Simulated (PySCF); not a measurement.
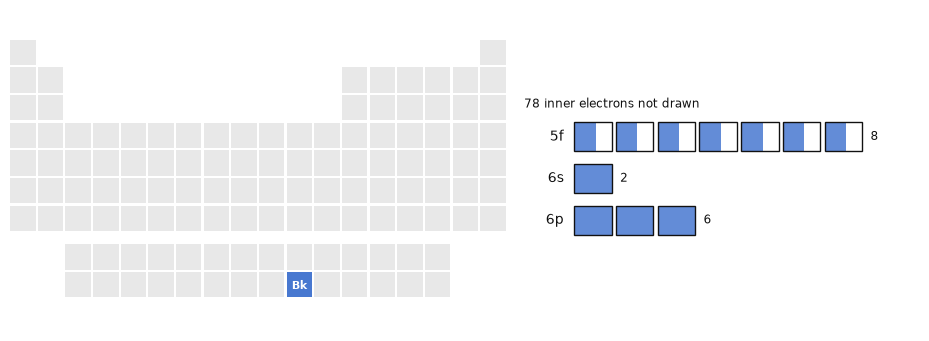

**Figure 1.** Left, the place of berkelium in the periodic table; right, the outer shells of the nominal configuration: a box for each of the 2l + 1 orbitals, shaded by the share of the shell that is filled, with the electron count at the right.

# Run report: Bk³⁺, atomic calculation

- system: Bk³⁺, configuration 1s2 2s2 2p6 3s2 3p6 3d10 4s2 4p6 4d10 4f14 5s2 5p6 5d10 5f8 6s2 6p6, multiplicity 7.
- method: unrestricted M06-2X, cc-pVDZ-X2C, spin-free X2C-1e, Gaussian nucleus (PySCF)

**The input**
```python
from pyscf import gto, scf, dft, mp, cc
import basis_set_exchange as bse
mol = gto.M(atom="Bk 0 0 0", charge=3, spin=6, symmetry="D2h",
            basis=gto.basis.parse(bse.get_basis("cc-pVDZ-X2C", elements=["Bk"], fmt="nwchem")),
            nucmod="G")
mf = dft.UKS(mol, xc="M062X").sfx2c1e()
mf.irrep_nelec = {'Ag': (12, 12), 'B1g': (3, 3), 'B2g': (3, 3), 'B3g': (3, 3), 'Au': (2, 1), 'B1u': (9, 7), 'B2u': (9, 8), 'B3u': (9, 7)}
mf.kernel()
```

The script is an equivalent of what the driver set up; the driver started from orbitals of its own, so the log can be shorter than this script's would be, and it computed the properties (radii, ⟨L²⟩, response) afterwards. It held the occupations shell by shell, which the script's counts by irreducible representation don't always enforce.

Hardware: 1 CPU thread, shared host.

**The program's output (extracts)**
```
damping factor = 0
level_shift factor = 0
DIIS = <class 'pyscf.scf.diis.CDIIS'>
diis_start_cycle = 1
diis_space = 10
diis_damp = 0
SCF conv_tol = 1e-09
SCF conv_tol_grad = None
number electrons alpha = 50  beta = 44
XC functionals = M062X
    Y. Zhao and D. G. Truhlar.,  Theor. Chem. Acc. 120, 215 (2008)
    Y. Zhao and D. G. Truhlar.,  Theor. Chem. Acc. 120, 215 (2008)
cycle= 1 E= -32080.0540935267  delta_E= -0.0179  |g|= 0.0413  |ddm|= 0.348
cycle= 2 E= -32080.054424651  delta_E= -0.000331  |g|= 0.0128  |ddm|= 0.0756
cycle= 3 E= -32080.0544479415  delta_E= -2.33e-05  |g|= 0.0078  |ddm|= 0.0128
cycle= 4 E= -32080.0544577184  delta_E= -9.78e-06  |g|= 0.00106  |ddm|= 0.00977
cycle= 5 E= -32080.0544580937  delta_E= -3.75e-07  |g|= 0.000107  |ddm|= 0.00135
cycle= 6 E= -32080.0544581085  delta_E= -1.48e-08  |g|= 3.21e-05  |ddm|= 0.000225
cycle= 7 E= -32080.054458114  delta_E= -5.51e-09  |g|= 3.17e-05  |ddm|= 0.000137
cycle= 8 E= -32080.0544581121  delta_E= 1.84e-09  |g|= 3.15e-05  |ddm|= 4.45e-05
cycle= 9 E= -32080.0544579772  delta_E= 1.35e-07  |g|= 1.67e-05  |ddm|= 0.00442
cycle= 10 E= -32080.0544579297  delta_E= 4.75e-08  |g|= 4.89e-06  |ddm|= 0.00411
cycle= 11 E= -32080.054457929  delta_E= 6.4e-10  |g|= 1.51e-06  |ddm|= 0.000431
converged SCF energy = -32080.054457929  <S^2> = 12.004766  2S+1 = 7.0013617
```

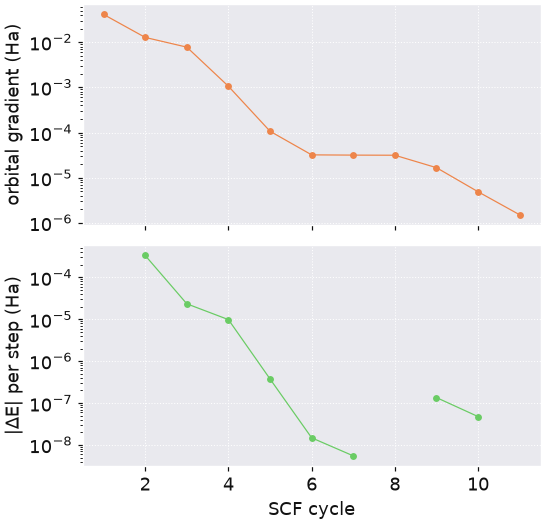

**Figure 2.** Convergence: orbital gradient and change of the energy from step to step (the smallest changes aren't drawn) against the SCF cycle. The residual falls almost steadily, with no more than small rises or pauses. It goes from 0.041 to 1.5×10⁻⁶ in 11 steps.

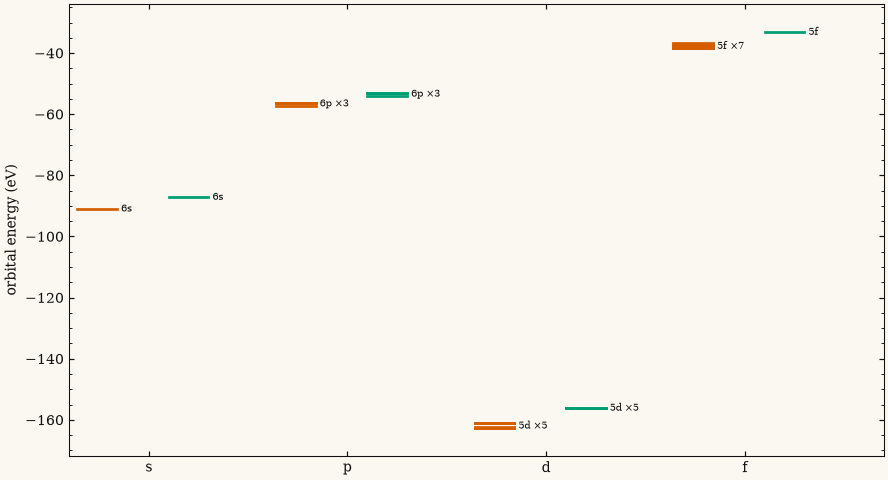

**Figure 3.** Orbital energies of the mean field, from the top down to −162.7 eV, by angular momentum, α spin at the left of each column and β at the right; ×n counts the orbitals under one label. The highest filled orbital is 5f β at −33.1 eV, the lowest empty one f β at −23.7 eV.

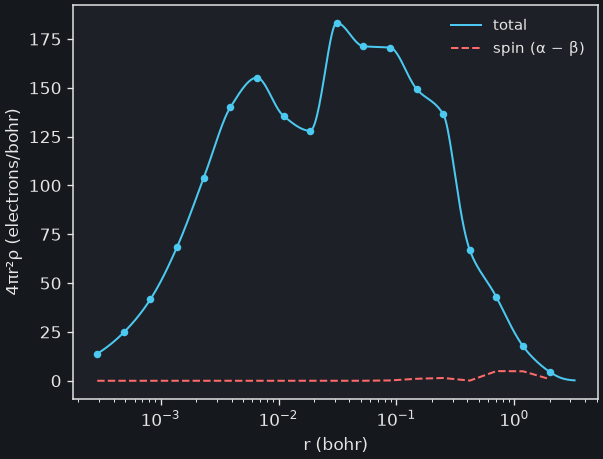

**Figure 4.** Spherically averaged radial density 4πr²ρ of the mean field and its spin part; markers are the stored points, which are sparse, and the line is a monotone interpolation between them. The largest stored value is 183 electrons/bohr at r = 0.031 bohr. Root-mean-square radii of the shells: 5s 0.637, 5p 0.718, 5d 0.844, 5f 1.26, 6s 1.40, 6p 1.70 bohr.

**Summary**

```tsv
quantity	value
outcome	converged
total energy	−32080.0545 hartree
⟨S²⟩	12.005
⟨L²⟩	12.02
SCF iterations	11
CPU time	12 s (integrals apart)
```

**Remarks**

Radii and densities are those of the two-component orbitals, without the picture-change correction, so the innermost s shells come out slightly too small (about 1 % for 1s near Z = 40, more for heavier atoms).
